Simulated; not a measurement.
CH3BFSn (doublet)

```xyz
7

C    -0.8628    0.5606   -1.0723
B    -0.1481   -0.7780   -0.9092
F    -0.8355   -1.8725   -0.5501
Sn   -0.6782    1.3962    1.0140
H    -0.3114    1.3146   -1.6602
H    -1.9332    0.5639   -1.3254
H     1.0536   -0.9136   -1.0215
```

Geometry: PBE0-D3(BJ)/def2-SVP; core potentials replace the inner electrons of Sn.

These are results of an electronic-structure code, isolated molecule in a Gaussian basis; Kohn-Sham density functional theory, functional PBE0, not measurements.

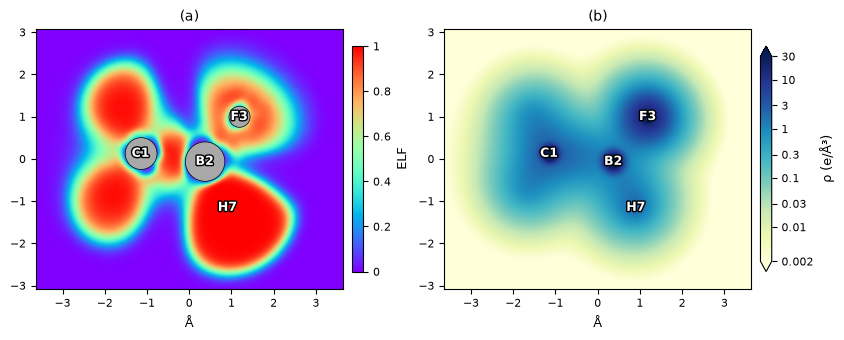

Figure 1. (a) ELF; (b) electron density on the plane of atoms C1, B2 and H7. Grey discs cover the atomic cores in the ELF map.

**Interpret the plot.**

The section cuts through C, B, F and H sites.
B–F (1.34 Å): ρ at the midpoint is about 2.1 e/Å³; the ELF peaks at about 0.85 between the atoms, as expected for a polar covalent bond.
C–B (1.53 Å): ρ at the midpoint is about 1.5 e/Å³; the ELF peaks at about 0.95 between the atoms, as expected for a covalent bond.
B–H (1.21 Å): ρ is about 1.2 e/Å³ halfway; the ELF climbs to about 1 towards the hydrogen, as it does in any bond to H; an ordinary covalent bond to hydrogen.
The ELF also peaks beside F3, away from the bonds: non-bonding electrons, paired or unpaired.

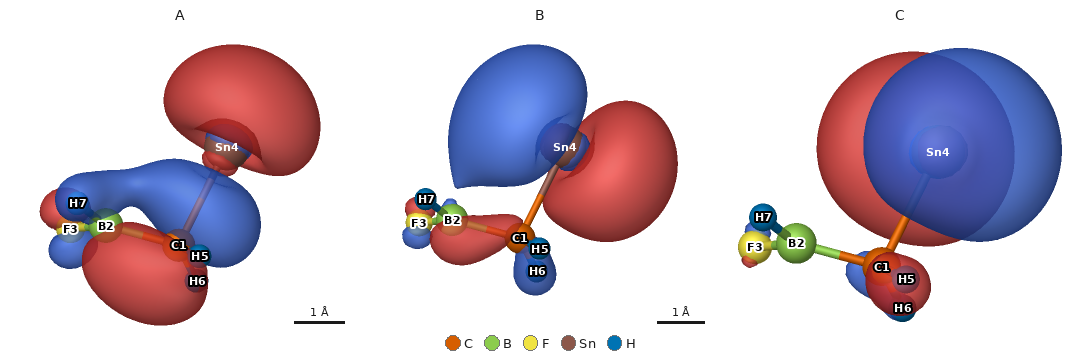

Figure 2. Three frontier orbitals at ±0.08 Å⁻³ᐟ² (blue and red are the two phases), in no order.

**Which picture is the HOMO−1, the HOMO and the LUMO? All are α orbitals.**

A is the HOMO−1 (α) (−7.23 eV). By Hirshfeld shares it lies mainly on Sn4 (about 45 %), C1 (about 35 %) and B2 (about 10 %). B is the HOMO (α) (−5.10 eV). It lies mainly on Sn4 (about 85 %). C is the LUMO (α) (−3.15 eV). Its weight (Hirshfeld) is mainly on Sn4 (about 90 %).

**What is the gap between the highest occupied and lowest empty α orbitals?**

1.95 eV between the orbital energies.

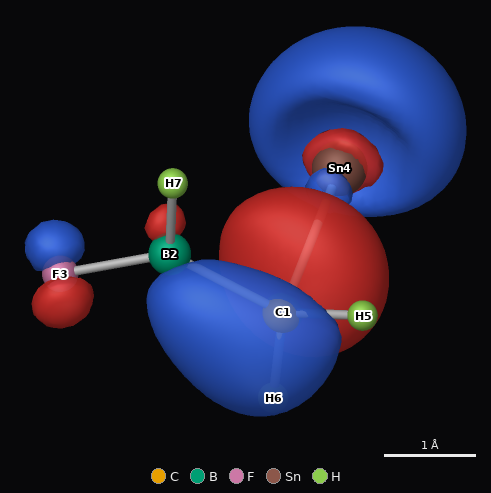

Figure 3. The HOMO (β) at ±0.15 Å⁻³ᐟ² (red and blue are the two phases), seen at a tilt.

**Where does this orbital lie, and at what energy?**

Its weight (Hirshfeld) is mainly on Sn4 (about 45 %), C1 (about 35 %) and B2 (about 10 %). Its energy is −7.06 eV.

Time and hardware: the run behind this (7 atoms in its input) took 30 s of wall time on 2 threads of Arm Neoverse V2. The command was `dft run input.yaml --threads 2 --pin off --max-ram 4350MiB --events-out events.jsonl --progress --plain --runs-dir runs`. The host was shared, and the program was a development build.
